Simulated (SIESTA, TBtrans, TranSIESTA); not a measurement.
# Transport through 7 atomic layers of GaSb(001), Sb-terminated, between W(100) leads (relaxed at zero bias, lead layers held), part 2 of 4

Which level of theory is enough for the transmission of 7 atomic layers of GaSb(001), Sb-terminated, between W(100) leads (relaxed at zero bias, lead layers held)? The current runs along the third cell vector; the first and last atoms are layers of the leads.

SIESTA 5.4.2, TranSIESTA 5.4.2 and TBtrans 5.4.2; PBE, numerical atomic orbitals (DZP), PseudoDojo norm-conserving files converted to PSML; other levels are named step by step (the session's first sound run).

So far. Step 2 (Relaxation with the leads held): The path lists 11 of the run's 12 geometries; the energy of the last one is missing from the table. From the first geometry to the last the energy changes by -1.11 eV. Step 3 (Bulk run of the lead): SIESTA lists orbital radii in bohr. The longest on the lead's atoms, 6.68 bohr, is 3.54 Å, so two such orbitals overlap up to 7.07 Å; the nearest atoms of layers two apart are 8.26 Å apart.

**4. The junction at zero bias**

This step: PBE, numerical atomic orbitals (DZP), PseudoDojo norm-conserving files converted to PSML; open system by non-equilibrium Green functions (TranSIESTA 5.4.2).

System of this step: 7 atomic layers of GaSb(001), Sb-terminated, between W(100) leads as built, then relaxed. The cell holds 33 atoms: 26 W, 4 Sb and 3 Ga. Cell: a = 4.497 Å, b = 4.497 Å, c = 32.460 Å, α = 90.0°, β = 90.0°, γ = 90.0°. Regions: left electrode layer, 8 atoms (8 W); scattering region, 17 atoms (10 W, 4 Sb and 3 Ga); right electrode layer, 8 atoms (8 W). The structure's axis is c.

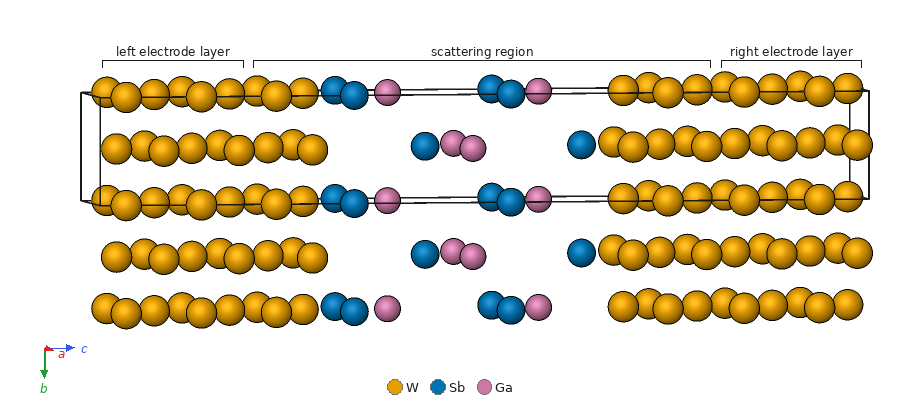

The cell of this step (tungsten orange, antimony blue, gallium pink). 1×2×1 cells are drawn. Some periodic images of atoms are drawn too.

The scattering region is made self-consistent with the leads attached; the density comes from a contour in the complex plane, and the charge is free to flow in or out.

DEV.fdf reads:

```
SystemLabel DEV
NumberOfAtoms 33
NumberOfSpecies 3
%block ChemicalSpeciesLabel
  1 74 W
  2 51 Sb
  3 31 Ga
%endblock ChemicalSpeciesLabel
LatticeConstant 1.0 Ang
%block LatticeVectors
  4.497199 0.000000 0.000000
  0.000000 4.497199 0.000000
  0.000000 0.000000 32.459821
%endblock LatticeVectors
AtomicCoordinatesFormat Ang
%block AtomicCoordinatesAndAtomicSpecies
  0.000000 0.000000 0.795000 1
  2.248600 2.248600 0.795000 1
  2.248600 0.000000 2.385000 1
  0.000000 2.248600 2.385000 1
  0.000000 0.000000 3.975000 1
  2.248600 2.248600 3.975000 1
  2.248600 0.000000 5.565000 1
  0.000000 2.248600 5.565000 1
  -0.000000 -0.000000 7.137636 1
  2.248598 2.248599 7.189756 1
  2.248601 -0.000001 8.670351 1
  -0.000000 2.248601 8.661437 1
  0.000000 0.000004 10.426753 2
  2.248602 0.000001 12.235246 3
  2.248597 2.248600 13.823173 2
  -0.000004 2.248602 15.433452 3
  -0.000001 0.000000 17.043736 2
  2.248599 -0.000002 18.615606 3
  2.248597 2.248598 20.428467 2
  2.248605 0.000000 22.194961 1
  -0.000003 2.248601 22.200765 1
  -0.000001 0.000003 23.675419 1
  2.248598 2.248603 23.730151 1
  2.248602 0.000017 25.305863 1
  -0.000018 2.248588 25.305994 1
  0.000000 0.000000 26.894821 1
  2.248600 2.248600 26.894821 1
  2.248600 0.000000 28.484821 1
  0.000000 2.248600 28.484821 1
  0.000000 0.000000 30.074821 1
  2.248600 2.248600 30.074821 1
  2.248600 0.000000 31.664821 1
  0.000000 2.248600 31.664821 1
%endblock AtomicCoordinatesAndAtomicSpecies
XC.Functional GGA
XC.Authors PBE
PAO.BasisSize DZP
PAO.EnergyShift 0.01 Ry
PAO.SplitNorm 0.15
Mesh.Cutoff 300 Ry
ElectronicTemperature 300 K
Spin non-polarized
MaxSCFIterations 200
SCF.MustConverge true
SCF.DM.Tolerance 0.002
SCF.H.Tolerance 0.03 eV
TS.SCF.DM.Tolerance 0.0001
TS.SCF.H.Tolerance 2.205e-04 Ry
SCF.Mixer.Method Pulay
SCF.Mixer.Weight 0.05
SCF.Mixer.History 10
WriteMullikenPop 1
%block kgrid.MonkhorstPack
  6 0 0 0.0
  0 6 0 0.0
  0 0 2 0.0
%endblock kgrid.MonkhorstPack
%block TS.Elecs
  Left
  Right
%endblock TS.Elecs
%block TS.Elec.Left
  HS ELEC.TSHS
  DM-init bulk
  chemical-potential Left
  semi-inf-direction -A3
  electrode-position 1
  bulk true
  Eta 0.0001 eV
  Out-of-core true
  tbt.Out-of-core false
%endblock TS.Elec.Left
%block TS.Elec.Right
  HS ELEC.TSHS
  DM-init bulk
  chemical-potential Right
  semi-inf-direction +A3
  electrode-position end -1
  bulk true
  Eta 0.0001 eV
  Out-of-core true
  tbt.Out-of-core false
%endblock TS.Elec.Right
%block TS.ChemPots
  Left
  Right
%endblock TS.ChemPots
%block TS.ChemPot.Left
  mu V/2
  contour.eq
    begin
      C-Left
      T-Left
    end
%endblock TS.ChemPot.Left
%block TS.Contour.C-Left
  part circle
  from -100.0 eV + V/2 to -10 kT + V/2
  points 40
  method g-legendre
%endblock TS.Contour.C-Left
%block TS.Contour.T-Left
  part tail
  from prev to inf
  points 10
  method g-fermi
%endblock TS.Contour.T-Left
%block TS.ChemPot.Right
  mu -V/2
  contour.eq
    begin
      C-Right
      T-Right
    end
%endblock TS.ChemPot.Right
%block TS.Contour.C-Right
  part circle
  from -100.0 eV - V/2 to -10 kT - V/2
  points 40
  method g-legendre
%endblock TS.Contour.C-Right
%block TS.Contour.T-Right
  part tail
  from prev to inf
  points 10
  method g-fermi
%endblock TS.Contour.T-Right
TS.Elecs.Neglect.Principal true
TS.Contours.Eq.Pole 2.5 eV
%block TS.Contours.nEq
  neq
%endblock TS.Contours.nEq
%block TS.Contour.nEq.neq
  part line
  from -|V|/2 - 5 kT to |V|/2 + 5 kT
  delta 0.02 eV
  method mid-rule
%endblock TS.Contour.nEq.neq
Diag.ParallelOverK true
SaveElectrostaticPotential true
DM.UseSaveDM true
SolutionMethod transiesta
TS.Voltage 0 eV
TS.SCF.dQ.Converge false
TS.Contours.nEq.Eta 0.005 eV
```

The run is started by

```sh
$ OMP_NUM_THREADS=1 mpirun -n 4 siesta DEV.fdf > dzp.scf0.out
```

The program printed:

```text
[set-up: chosen lines alone; mixer, timer, moment and ruler lines and repeats of a warning are left out throughout]
                           *  WELCOME TO SIESTA  *
reinit: Reading from file DEV.fdf
reinit: System Label: DEV
Semicore shell(s) with  8 electrons included in the valence for W
Semicore shell(s) with 10 electrons included in the valence for Sb
Semicore shell(s) with 10 electrons included in the valence for Ga
# WARNING: This information might be incomplete!
siesta: System type = bulk
initatomlists: Number of atoms, orbitals, and projectors:     33   620   958
redata: Spin configuration                          = none
redata: Mesh Cutoff                                 =   300.0000 Ry
redata: Max. number of SCF Iter                     =      200
Total number of electrons:   463.000000
siesta: k-grid: Number of k-points = 46
Electrode: Left has very few k-points in the semi-infinite direction, at least 20 is recommended.
ts: Voltage                                         =    0.0000 Volts
ts: Electronic temperature                          =  300.000000 K
ts: Solution method                                 =    BTD
ts:           >> Electrodes <<
ts: >> Left
ts:   Semi-infinite direction for electrode         = negative wrt. E3
ts:   Chemical shift                                =    0.000000 eV
ts:   Electronic temperature                        =  300.000000 K
ts:   Bulk H, S in electrode region                 =    T
ts: >> Right
ts:   Semi-infinite direction for electrode         = positive wrt. E3
ts:   Chemical shift                                =    0.000000 eV
ts:   Electronic temperature                        =  300.000000 K
ts:   Bulk H, S in electrode region                 =    T
ts:            >> Residual contour <<
ts:    Number of poles                              =   16
ts:          >> Equilibrium contour <<
 Left principal cell is perfect!
 Right principal cell is perfect!
Attempting to read DM, EDM from TSDE file... Failed...
Attempting to read DM from file... Failed...
transiesta: Initialization run using siesta
InitMesh: MESH = 48 x 48 x 360 = 829440
InitMesh: Mesh cutoff (required, used) =   300.000   314.848 Ry
[...]
iscf     Eharris(eV)        E_KS(eV)     FreeEng(eV)     dDmax    Ef(eV) dHmax(eV)
   scf:    1   -69423.986767   -69671.708043   -69671.736920  1.342768 -2.365124 94.612856
   scf:    2   -64119.381210   -68097.687708   -68097.714983  0.556610 -0.613422418.656459
   scf:    3   -69728.381233   -69758.528365   -69758.569849  0.561126 -2.225298  7.799399
   scf:    4   -69763.170333   -69761.463620   -69761.504332  0.051764 -2.185303  6.533085
   scf:    5   -69763.914978   -69763.338734   -69763.383069  0.034945 -2.179685  9.675724
   scf:    6   -69763.656762   -69763.911311   -69763.957748  0.028913 -2.187684 13.688793
   scf:    7   -69772.909628   -69769.896699   -69769.945227  0.231541 -2.691543 18.911771
   scf:    8   -69765.424881   -69772.303274   -69772.351293  0.075823 -3.069937 13.143123
   scf:    9   -69773.012149   -69772.726946   -69772.776546  0.030712 -3.191606 12.556962
   scf:   10   -69773.913639   -69774.297673   -69774.348974  0.019355 -3.121382  2.353178
   scf:   11   -69770.435443   -69773.159181   -69773.210255  0.015741 -3.206532 10.862033
   scf:   12   -69773.775177   -69774.309491   -69774.362110  0.015097 -3.129611  2.272095
   scf:   13   -69774.275547   -69774.344271   -69774.396814  0.003253 -3.148528  1.138838
   scf:   14   -69774.355869   -69774.358949   -69774.411875  0.003496 -3.147494  0.301860
   scf:   15   -69774.342772   -69774.355394   -69774.408361  0.002279 -3.154915  0.669373
   scf:   16   -69774.361469   -69774.360541   -69774.413596  0.000728 -3.151814  0.113914
   scf:   17   -69774.361099   -69774.360883   -69774.413986  0.000707 -3.151795  0.042828
   scf:   18   -69774.361142   -69774.361021   -69774.414130  0.000614 -3.152643  0.051637
   scf:   19   -69774.361200   -69774.361131   -69774.414275  0.001218 -3.154747  0.046383
   scf:   20   -69774.361161   -69774.361149   -69774.414295  0.000203 -3.155212  0.018363
SCF Convergence by DM+H criterion
max |DM_out - DM_in|         :     0.0002031667
max |H_out - H_in|      (eV) :     0.0183629503
SCF cycle converged after 20 iterations
[...]
*  WELCOME TO TRANSIESTA  *
[...]
transiesta: Initializing bulk DM in electrodes.
[...]
transiesta: Charge distribution, target =    463.00000
Total charge                  [Q]  :    462.91697
Device                        [D]  :    234.85147
Left                          [E1] :   107.82077
Left                 / device [C1] :     4.04725
Right                         [E2] :   107.82077
Right                / device [C2] :     4.19748
Other                         [O]  :      4.17923
Excess charge                [dQ]  : -8.30279E-02
ts-q:         D        E1        C1        E2        C2         dQ
ts-q:  1023.059   107.821 -1090.958   107.821  -483.332 -0.794E+03
[...]
iscf     Eharris(eV)        E_KS(eV)     FreeEng(eV)     dDmax    Ef(eV) dHmax(eV)
ts-scf:    1  6351626.350460  2393077.437589  2393077.437589********** -3.155212**********
ts-q:    34.085   107.821    -0.167   107.821   -18.767 -0.228E+03
[... further lines left out ...]
ts-q:     0.174   107.821    -0.300   107.821    -0.239 -0.244E+03
ts-scf:   24     1029.478234     1028.188778     1028.188778  0.069846 -3.155212 15.148947
ts-q:     0.174   107.821    -0.303   107.821    -0.237 -0.244E+03
ts-scf:   25     1027.347575     1027.472447     1027.472447  0.030867 -3.155212  3.794693
ts-q:     0.174   107.821    -0.305   107.821    -0.236 -0.244E+03
ts-scf:   26     1027.747220     1026.625771     1026.625771  0.021548 -3.155212  3.185242
ts-q:     0.174   107.821    -0.304   107.821    -0.236 -0.244E+03
ts-scf:   27     1026.472060     1027.001806     1027.001806  0.009538 -3.155212  0.099623
ts-q:     0.174   107.821    -0.304   107.821    -0.236 -0.244E+03
ts-scf:   28     1027.006230     1026.990889     1026.990889  0.000289 -3.155212  0.040132
ts-q:     0.174   107.821    -0.304   107.821    -0.236 -0.244E+03
ts-scf:   29     1026.989946     1026.993189     1026.993189  0.000017 -3.155212  0.030887
ts-q:     0.174   107.821    -0.304   107.821    -0.236 -0.244E+03
ts-scf:   30     1026.991239     1026.997932     1026.997932  0.000040 -3.155212  0.015634
ts-q:     0.174   107.821    -0.304   107.821    -0.236 -0.244E+03
ts-scf:   31     1026.997591     1026.998348     1026.998348  0.000005 -3.155212  0.013432
ts-q:     0.174   107.821    -0.304   107.821    -0.236 -0.244E+03
ts-scf:   32     1026.996828     1027.000339     1027.000339  0.000015 -3.155212  0.013536
ts-q:     0.174   107.821    -0.304   107.821    -0.236 -0.244E+03
ts-scf:   33     1027.000641     1027.001955     1027.001955  0.000022 -3.155212  0.004884
ts-q:     0.174   107.821    -0.304   107.821    -0.236 -0.244E+03
ts-scf:   34     1027.001925     1027.002002     1027.002002  0.000001 -3.155212  0.003036
ts-q:     0.174   107.821    -0.304   107.821    -0.236 -0.244E+03
ts-scf:   35     1027.001967     1027.002039     1027.002039  0.000001 -3.155212  0.002215
SCF Convergence by DM+H criterion
max |DM_out - DM_in|         :     0.0000008140
max |H_out - H_in|      (eV) :     0.0022145212
     Q(TS) - Q(dev)          :  -243.5453266669
SCF cycle converged after 35 iterations
[...]
siesta: E_KS(eV) =            15244.9689
[...]
Max 4679.714293    constrained
[...]
Max 4679.714293    constrained
[...]
transiesta: Charge distribution, target =    463.00000
Total charge                  [Q]  :    219.45467
Device                        [D]  :      0.17433
Left                          [E1] :   107.82077
Left                 / device [C1] :    -0.30427
Right                         [E2] :   107.82077
Right                / device [C2] :    -0.23616
Other                         [O]  :      4.17923
Excess charge                [dQ]  : -2.43545E+02
[...]
siesta: Final energy (eV):
siesta:  Band Struct. = -103265.003859
siesta:       Kinetic =    8769.084035
siesta:       Hartree = -472878.750868
siesta:         Edftu =       0.000000
siesta:       Eso     =       0.000000
siesta:    Ext. field =       0.000000
siesta:         Exch. =  -10241.942386
siesta:         Corr. =    -661.748344
siesta:     Bulk bias =       0.000000
siesta:   Exch.-corr. =  -10903.690730
siesta:  Ion-electron =  472676.729397
siesta:       Ion-ion =   17581.597039
siesta:       Ekinion =       0.000000
siesta: D3 dispersion =       0.000000
siesta:         Total =   15244.968873
ts:         E-dN  =       0.000000
ts:     Band Stru =     290.955347
ts:       Kinetic =       2.569266
ts:      Ion-elec =  467225.277331
ts:         Total =    1027.002039
siesta:         Fermi =      -3.155212
[...]
WARNING: BASIS_ENTHALPY and BASIS_HARRIS_ENTHALPY files are deprecated. They will be removed in future releases.
[...]
Job completed
Job completed
```

It took 14 min on 4 MPI ranks of Arm Neoverse V1, shared host; peak memory 1.6 GiB.

The run finished; it serves as a test, and its numbers are not taken as the result.

The cycle met its tolerances with 244 electrons missing, so this case is not a sound solution and its transmission is not used. The charge balance is the check that shows it.

**5. The junction at zero bias, case periodic cell**

This step: PBE, numerical atomic orbitals (DZP), PseudoDojo norm-conserving files converted to PSML; periodic run of the junction (SIESTA 5.4.2).

Changed here: periodic cell. A periodic run needs no contour and no self-energies in its cycle; at zero bias it agrees with the open one where the leads screen well.

DEV.fdf, as its differences from that of step 4:

```diff
@@ -60,6 +60,4 @@
 SCF.MustConverge true
-SCF.DM.Tolerance 0.002
-SCF.H.Tolerance 0.03 eV
-TS.SCF.DM.Tolerance 0.0001
-TS.SCF.H.Tolerance 2.205e-04 Ry
+SCF.DM.Tolerance 0.0001
+SCF.H.Tolerance 0.001 eV
 SCF.Mixer.Method Pulay
@@ -157,5 +155,3 @@
 DM.UseSaveDM true
-SolutionMethod transiesta
-TS.Voltage 0 eV
-TS.SCF.dQ.Converge false
-TS.Contours.nEq.Eta 0.005 eV
+SolutionMethod diagon
+TS.HS.Save true
```

The run is started by

```sh
$ OMP_NUM_THREADS=1 mpirun -n 4 siesta DEV.fdf > periodic.scf0.out
```

The program printed:

```text
[...]
initatomlists: Number of atoms, orbitals, and projectors:     33   620   958
siesta: k-grid: Number of k-points = 46
Attempting to read DM from file... Failed...
InitMesh: MESH = 48 x 48 x 360 = 829440
[...]
iscf     Eharris(eV)        E_KS(eV)     FreeEng(eV)     dDmax    Ef(eV) dHmax(eV)
[...]
scf:   24   -69774.361180   -69774.361176   -69774.414322  0.000087 -3.304417  0.002883
   scf:   25   -69774.361178   -69774.361177   -69774.414324  0.000056 -3.304427  0.002303
   scf:   26   -69774.361184   -69774.361181   -69774.414326  0.000148 -3.304505  0.001246
   scf:   27   -69774.361181   -69774.361181   -69774.414327  0.000054 -3.304531  0.000727
[...]
SCF Convergence by DM+H criterion
max |DM_out - DM_in|         :     0.0000539828
max |H_out - H_in|      (eV) :     0.0007267994
SCF cycle converged after 27 iterations
siesta:         Total =  -69774.361181
siesta:         Fermi =      -3.304531
Job completed
```

Run time: 6.6 min. Hardware: 4 MPI ranks; peak memory 1.6 GiB.

Counted from each run's Fermi level, the end layer's on-site energies lie 0.050 eV from those of the bulk electrode, a step that scatters a little.

(Continued in part 3 of 4.)

[Logs are printed without paths, hosts, clocks, repeated set-up lines and the standing remarks that a program may print on its own settings, such as how far it seeks lower states.]

[Hosts, paths, dates, database ids (printed as entryN), source tags and the programs' standing remarks are cut or masked in the printed files.]

[The hand estimate by Mott's formula is printed only where it lies within 25 % of the full integral.]
